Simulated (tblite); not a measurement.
Run report: C6H10OSn, saddle-point search

System: C6H10OSn.
Method: GFN2-xTB saddle search (eigenvector following) and harmonic vibrations, gas phase (tblite 0.8.0).

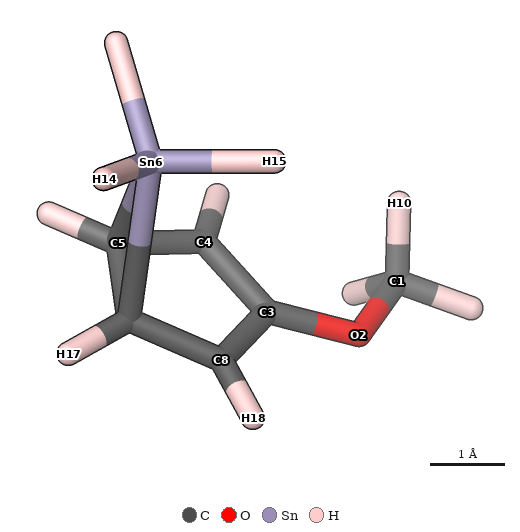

*The starting structure (stick view, seen at a tilt; atoms are numbered from 1 in the order of the input). Sticks mark near contacts.*

**Key numbers**

- outcome: converged
- total energy: −653.8819 eV
- point group: C1
- hardware: 1 CPU thread, shared host
- wall time: 3.4 s
- peak memory: 0.2 GiB

**Input file**
```
{"job": {"xc": "GFN2-xTB", "basis": "xTB", "kind": "saddle"}, "charge": 0, "multiplicity": 1}
C      2.912600     0.042390     0.642879
O      2.004719    -0.916300     0.157008
C      0.827573    -0.450079    -0.317291
C      0.389820     0.877524    -0.408563
C     -0.883744     0.873617    -0.958282
Sn    -2.466076     0.101369     0.813111
C     -1.232823    -0.527963    -1.237588
C     -0.153976    -1.301884    -0.836619
H      3.774527    -0.513384     1.008166
H      2.477521     0.621816     1.463954
H      3.231105     0.727308    -0.150018
H      0.940651     1.757469    -0.134455
H     -1.371874     1.723096    -1.402471
H     -3.947620    -0.782309     0.744560
H     -1.471811    -0.644070     1.959554
H     -2.957157     1.609783     1.487073
H     -1.999743    -0.829339    -1.928281
H     -0.073691    -2.369043    -0.902738
```

The first line tells a small driver script what to run in tblite; the rest is the geometry in Å.

Launched with:
```bash
OMP_NUM_THREADS=1 python <driver script> task.json out
```

**The program's output**
```
step      E/eV     max force
  0    -653.87128   0.0440
  1    -653.87615   0.0331
  2    -653.87976   0.0463
  3    -653.88160   0.0386
  4    -653.88191   0.0061
  5    -653.88191   0.0045
  6    -653.88193   0.0000
lowest wavenumbers (cm-1): -228.3 62.4 115.3 155.9 182.7 213.6
```

**Trajectory as extended XYZ (Å, eV, eV/Å), 7 frames, from step=0 to step=6**
```
18
Properties=species:S:1:pos:R:3:forces:R:3 step=0 energy=-653.87128
C     2.9126    0.0424    0.6429    0.0000  -0.0040   0.0000
O     2.0047   -0.9163    0.1570   -0.0020  -0.0020  -0.0010
C     0.8276   -0.4501   -0.3173   -0.0010  -0.0010   0.0000
C     0.3898    0.8775   -0.4086   -0.0090  -0.0060   0.0120
C    -0.8837    0.8736   -0.9583   -0.0120  -0.0110   0.0050
Sn   -2.4661    0.1014    0.8131    0.0070   0.0320   0.0060
C    -1.2328   -0.5280   -1.2376    0.0070  -0.0120  -0.0150
C    -0.1540   -1.3019   -0.8366    0.0050  -0.0040  -0.0140
H     3.7745   -0.5134    1.0082    0.0000  -0.0050  -0.0020
H     2.4775    0.6218    1.4640    0.0010  -0.0060   0.0020
H     3.2311    0.7273   -0.1500   -0.0010  -0.0030   0.0010
H     0.9407    1.7575   -0.1345   -0.0210  -0.0040   0.0300
H    -1.3719    1.7231   -1.4025   -0.0050  -0.0140  -0.0080
H    -3.9476   -0.7823    0.7446    0.0240   0.0060  -0.0140
H    -1.4718   -0.6441    1.9596    0.0260   0.0340   0.0010
H    -2.9572    1.6098    1.4871   -0.0310   0.0200   0.0240
H    -1.9997   -0.8293   -1.9283   -0.0050  -0.0170  -0.0010
H    -0.0737   -2.3690   -0.9027    0.0180  -0.0030  -0.0270
18
Properties=species:S:1:pos:R:3:forces:R:3 step=1 energy=-653.87615
C     2.9117    0.0281    0.6440    0.0000  -0.0030   0.0010
O     1.9974   -0.9246    0.1584   -0.0020   0.0000  -0.0010
C     0.8225   -0.4520   -0.3155    0.0010  -0.0010   0.0020
C     0.3909    0.8800   -0.4052   -0.0050   0.0000   0.0050
C    -0.8773    0.8844   -0.9613   -0.0030  -0.0070   0.0000
Sn   -2.4662    0.0992    0.8103    0.0040   0.0080   0.0200
C    -1.2391   -0.5149   -1.2352    0.0040  -0.0010  -0.0090
C    -0.1610   -1.2965   -0.8372    0.0010  -0.0030  -0.0060
H     3.7740   -0.5332    1.0000   -0.0020  -0.0030  -0.0020
H     2.4843    0.6037    1.4719    0.0010  -0.0050   0.0000
H     3.2273    0.7168   -0.1467   -0.0010  -0.0020   0.0020
H     0.9428    1.7557   -0.1198   -0.0100  -0.0030   0.0130
H    -1.3663    1.7362   -1.3993   -0.0010  -0.0050  -0.0030
H    -3.9068   -0.8546    0.7758    0.0240   0.0040  -0.0010
H    -1.4203   -0.5588    1.9685    0.0000   0.0300  -0.0140
H    -3.0304    1.6066    1.4393   -0.0160  -0.0030   0.0040
H    -2.0006   -0.8128   -1.9339   -0.0020  -0.0060   0.0000
H    -0.0828   -2.3632   -0.9141    0.0070   0.0010  -0.0120
18
Properties=species:S:1:pos:R:3:forces:R:3 step=2 energy=-653.87976
C     2.9062    0.0143    0.6499    0.0000  -0.0020   0.0000
O     1.9896   -0.9318    0.1561   -0.0040   0.0030  -0.0010
C     0.8174   -0.4526   -0.3179    0.0030  -0.0040   0.0030
C     0.3906    0.8814   -0.4046   -0.0080   0.0040  -0.0030
C    -0.8760    0.8922   -0.9638    0.0080  -0.0040  -0.0040
Sn   -2.4595    0.1040    0.8102   -0.0050  -0.0140   0.0360
C    -1.2432   -0.5048   -1.2406    0.0080   0.0020  -0.0040
C    -0.1681   -1.2919   -0.8438   -0.0020  -0.0020  -0.0030
H     3.7666   -0.5525    1.0019   -0.0020  -0.0010  -0.0010
H     2.4800    0.5845    1.4821    0.0000  -0.0040   0.0000
H     3.2245    0.7084   -0.1351   -0.0010  -0.0030   0.0020
H     0.9439    1.7541   -0.1127   -0.0050  -0.0030   0.0060
H    -1.3621    1.7464   -1.4000   -0.0010  -0.0010  -0.0010
H    -3.8551   -0.9214    0.8151    0.0350   0.0190   0.0040
H    -1.3639   -0.4762    1.9689   -0.0240   0.0280  -0.0280
H    -3.0941    1.6031    1.4028   -0.0050  -0.0180  -0.0020
H    -2.0053   -0.7991   -1.9403   -0.0020  -0.0020   0.0000
H    -0.0916   -2.3582   -0.9282    0.0030   0.0020  -0.0050
18
Properties=species:S:1:pos:R:3:forces:R:3 step=3 energy=-653.88160
C     2.8995    0.0000    0.6576   -0.0010   0.0000  -0.0020
O     1.9826   -0.9385    0.1501   -0.0010   0.0060   0.0000
C     0.8132   -0.4522   -0.3235    0.0040  -0.0060   0.0040
C     0.3907    0.8829   -0.4070   -0.0060   0.0050  -0.0050
C    -0.8764    0.8988   -0.9666    0.0100   0.0000  -0.0060
Sn   -2.4502    0.1127    0.8123   -0.0190  -0.0180   0.0260
C    -1.2462   -0.4961   -1.2487    0.0050   0.0020   0.0000
C    -0.1745   -1.2875   -0.8531   -0.0020   0.0000   0.0000
H     3.7575   -0.5730    1.0055   -0.0020   0.0010  -0.0010
H     2.4717    0.5610    1.4954    0.0000  -0.0030  -0.0030
H     3.2217    0.7028   -0.1180   -0.0010  -0.0040   0.0040
H     0.9449    1.7529   -0.1094    0.0000  -0.0010   0.0010
H    -1.3588    1.7550   -1.4031    0.0000   0.0010   0.0010
H    -3.7913   -0.9824    0.8582    0.0300   0.0240   0.0040
H    -1.3144   -0.3894    1.9680   -0.0240   0.0140  -0.0180
H    -3.1585    1.5937    1.3714    0.0070  -0.0220  -0.0030
H    -2.0122   -0.7874   -1.9452   -0.0010   0.0000  -0.0010
H    -0.0991   -2.3533   -0.9439    0.0000   0.0010   0.0000
18
Properties=species:S:1:pos:R:3:forces:R:3 step=4 energy=-653.88191
C     2.8982   -0.0014    0.6593   -0.0010   0.0000  -0.0010
O     1.9829   -0.9386    0.1467    0.0020   0.0020   0.0010
C     0.8136   -0.4518   -0.3262    0.0010   0.0000   0.0000
C     0.3909    0.8829   -0.4093    0.0000   0.0000   0.0000
C    -0.8770    0.8987   -0.9675    0.0010   0.0010   0.0000
Sn   -2.4485    0.1147    0.8138   -0.0060   0.0000  -0.0010
C    -1.2460   -0.4964   -1.2503    0.0000   0.0000   0.0000
C    -0.1743   -1.2874   -0.8557    0.0000   0.0000   0.0000
H     3.7556   -0.5751    1.0073    0.0000   0.0000   0.0000
H     2.4681    0.5565    1.4978    0.0000  -0.0010  -0.0010
H     3.2219    0.7039   -0.1133   -0.0010  -0.0020   0.0020
H     0.9447    1.7530   -0.1112    0.0000   0.0000   0.0000
H    -1.3595    1.7546   -1.4045    0.0000   0.0000   0.0000
H    -3.7802   -0.9823    0.8633    0.0030   0.0000   0.0010
H    -1.3158   -0.3793    1.9692   -0.0010   0.0020   0.0010
H    -3.1622    1.5888    1.3721    0.0010  -0.0020   0.0000
H    -2.0139   -0.7879   -1.9447    0.0000   0.0000   0.0000
H    -0.0984   -2.3531   -0.9469    0.0000   0.0000   0.0000
18
Properties=species:S:1:pos:R:3:forces:R:3 step=5 energy=-653.88191
C     2.8994   -0.0046    0.6584    0.0010  -0.0010   0.0020
O     1.9824   -0.9400    0.1459   -0.0030  -0.0020  -0.0010
C     0.8135   -0.4516   -0.3260    0.0000   0.0000   0.0010
C     0.3909    0.8829   -0.4069   -0.0010   0.0000  -0.0010
C    -0.8776    0.8995   -0.9652    0.0010   0.0000   0.0000
Sn   -2.4500    0.1183    0.8135    0.0000   0.0000   0.0040
C    -1.2453   -0.4952   -1.2519    0.0010   0.0000  -0.0010
C    -0.1747   -1.2866   -0.8572   -0.0010   0.0000   0.0000
H     3.7562   -0.5798    1.0055    0.0000   0.0000   0.0000
H     2.4706    0.5535    1.4973    0.0000   0.0010   0.0020
H     3.2237    0.7005   -0.1138    0.0010   0.0030  -0.0030
H     0.9445    1.7525   -0.1071   -0.0010   0.0000   0.0000
H    -1.3582    1.7560   -1.4032    0.0000   0.0000   0.0000
H    -3.7678   -0.9953    0.8676    0.0020   0.0040   0.0000
H    -1.3137   -0.3589    1.9729   -0.0020  -0.0020  -0.0010
H    -3.1808    1.5869    1.3654    0.0010  -0.0030  -0.0010
H    -2.0143   -0.7858   -1.9454    0.0000   0.0000   0.0000
H    -0.0986   -2.3522   -0.9498    0.0000   0.0000   0.0000
18
Properties=species:S:1:pos:R:3:forces:R:3 step=6 energy=-653.88193
C     2.8996   -0.0030    0.6580    0.0000   0.0000   0.0000
O     1.9828   -0.9393    0.1468    0.0000   0.0000   0.0000
C     0.8137   -0.4517   -0.3255    0.0000   0.0000   0.0000
C     0.3909    0.8828   -0.4073    0.0000   0.0000   0.0000
C    -0.8772    0.8991   -0.9657    0.0000   0.0000   0.0000
Sn   -2.4501    0.1166    0.8134    0.0000   0.0000   0.0000
C    -1.2454   -0.4958   -1.2508    0.0000   0.0000   0.0000
C    -0.1744   -1.2870   -0.8560    0.0000   0.0000   0.0000
H     3.7569   -0.5775    1.0051    0.0000   0.0000   0.0000
H     2.4711    0.5555    1.4969    0.0000   0.0000   0.0000
H     3.2230    0.7017   -0.1150    0.0000   0.0000   0.0000
H     0.9445    1.7527   -0.1080    0.0000   0.0000   0.0000
H    -1.3586    1.7553   -1.4033    0.0000   0.0000   0.0000
H    -3.7744   -0.9885    0.8641    0.0000   0.0000   0.0000
H    -1.3174   -0.3691    1.9724    0.0000   0.0000   0.0000
H    -3.1728    1.5875    1.3678    0.0000   0.0000   0.0000
H    -2.0137   -0.7868   -1.9450    0.0000   0.0000   0.0000
H    -0.0983   -2.3526   -0.9480    0.0000   0.0000   0.0000
```

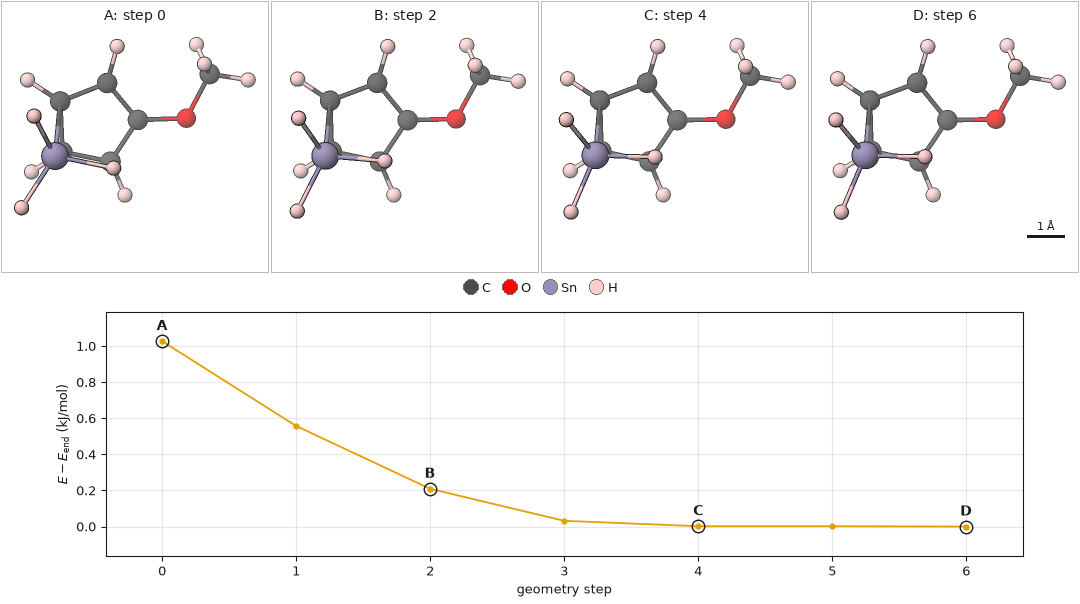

*Frames of the saddle-point search (ball-and-stick view, seen at a tilt) above the curves, on which the letters mark them (steps are counted from 0).*

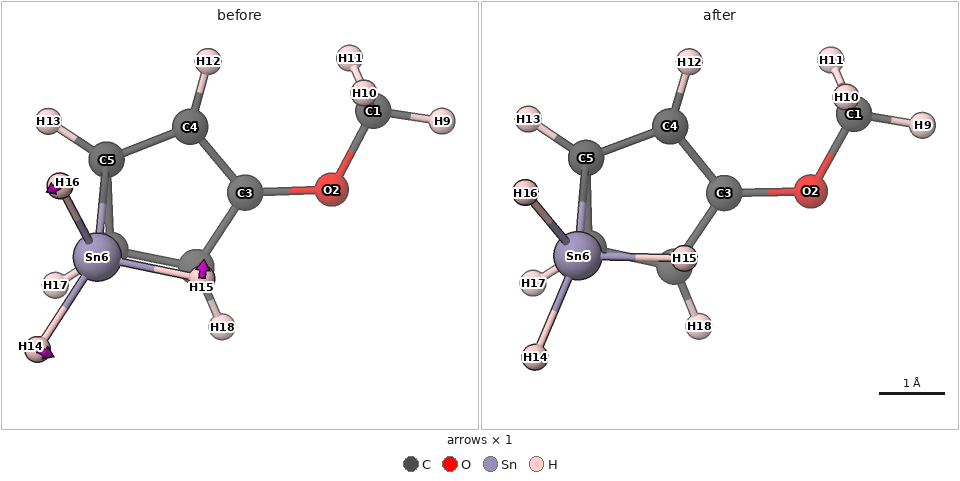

*Before (left) and after (right) the saddle-point search, at one scale (ball-and-stick view, seen at a tilt). The pink arrows give the displacements, at true length.*

After 6 geometry steps the energy has fallen by 1.03 kJ/mol. Largest force component: 0.034 eV/Å at the start, under 0.0001 eV/Å at the end. H15 moves most after the best rigid fit: 0.32 Å. By element the largest moves are H 0.32 Å, C 0.05 Å, O 0.03 Å, Sn 0.02 Å. Distances before and after: Sn6–C7 2.474 → 2.467 Å, Sn6–H16 1.724 → 1.730 Å. Among the angles that change: C5–Sn6–H15 104.2° → 99.0°, C5–Sn6–H14 132.4° → 134.8°, C5–Sn6–H16 100.8° → 103.0°. (Atoms are counted from 1 in the order of the input.)

Hardware: one thread of Arm Neoverse V2. The machine was shared with other jobs.
